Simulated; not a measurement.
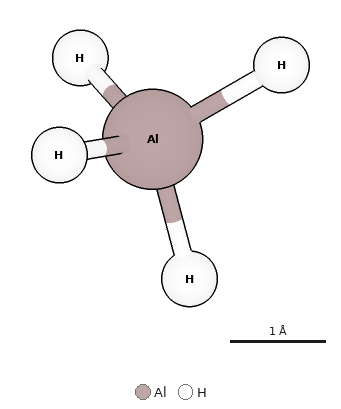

Fig. 1: The structure as given in the input (ball-and-stick view, seen at a tilt). Sticks mark near contacts.

AlH4 (charge −1): single-point calculation

System: AlH4, charge −1.
Method: B97M-V/def2-SVP, RKS.

### The input
```yaml
crystal:
  periodic: [false, false, false]
  atoms:
    - {symbol: Al, position_ang: [-0.000020, 0.000060, -0.001080]}
    - {symbol: H, position_ang: [1.443510, -0.504270, 0.556410]}
    - {symbol: H, position_ang: [-1.182970, -0.604500, 0.939130]}
    - {symbol: H, position_ang: [-0.203840, -0.517130, -1.530710]}
    - {symbol: H, position_ang: [-0.056670, 1.625850, 0.036250]}
basis:
  gaussian:
    orbitals: def2-SVP
    ghost_atoms: [{symbol: C, position_ang: [-1.526870, -2.305350, -1.104330]}, {symbol: S, position_ang: [-2.606870, -3.103190, -1.848020]}]
total_charge: -1
hamiltonian:
  xc: {name: B97M-V}
```

Machine: 1 thread of Intel Xeon @ 2.70GHz, 189 GiB of memory available, shared host.

Launched with:
```bash
dft run run.yaml --threads 1 --pin off --max-ram 2610MiB --events-out events.jsonl --progress --plain --runs-dir runs
```

### The program's output
```
Functional definition: B97M-V
  name "B97M-V"
  parameter cx00 = 1.000
  parameter cx01 = 1.308
  parameter cx02 = 1.901
  parameter cx10 = 0.416
  parameter cx11 = 3.070
  parameter css00 = 1.000
  parameter css02 = -1.855
  parameter css10 = -5.668
  parameter css32 = -20.497
  parameter css42 = -20.364
  parameter cos00 = 1.000
  parameter cos01 = 1.573
  parameter cos03 = -6.298
  parameter cos10 = 2.535
  parameter cos32 = -6.427
  parameter b = 6.0
  parameter c = 0.01
  gx(w, u) = cx00 + cx01*u + cx02*u^2 + (cx10 + cx11*u)*w
  gss(w, u) = css00 + css02*u^2 + css10*w + (css32*w^3 + css42*w^4)*u^2
  gos(w, u) = cos00 + cos01*u + cos03*u^3 + cos10*w + cos32*w^3*u^2
  exchange = spin_sum(e_x_unif_s*gx(b97_w, b97_u_x))
  correlation = spin_sum(e_c_pw_mod_same_spin*gss(b97_w, b97_u_same))
      + integral(e_c_pw_mod_opposite_spin*gos(b97_w_opposite, b97_u_opposite)) + vv10(b, c)
663 factors; their error is unknown
mean field evaluation 1: about -6658.7762 eV, gradient 7.6e0 eV
mean field evaluation 2: about -6659.0034 eV, gradient 3.7e0 eV
mean field evaluation 4: about -6659.0561 eV, gradient 7.6e-2 eV
mean field evaluation 8: about -6659.0389 eV, gradient 1.2e-3 eV
mean field -6659.03891777 eV, -244.7151665694 hartree, gradient 1.0e-5 eV, S^2 0.000000; 0 other end points of the search recorded, 0 dependent functions left out
reference -6659.03897408 eV, -244.7151686386 hartree; 9, 9 occupied and 61, 61 virtual orbitals, 663 factors
Total energy: -6659.03897408 eV, -244.7151686386 hartree
```

### Summary

- outcome: converged
- total energy: −244.715169 hartree
- basis functions: 70
- SCF solution under orbital rotations: stable
- wall time: 3.9 s
- peak memory: 0.16 GiB
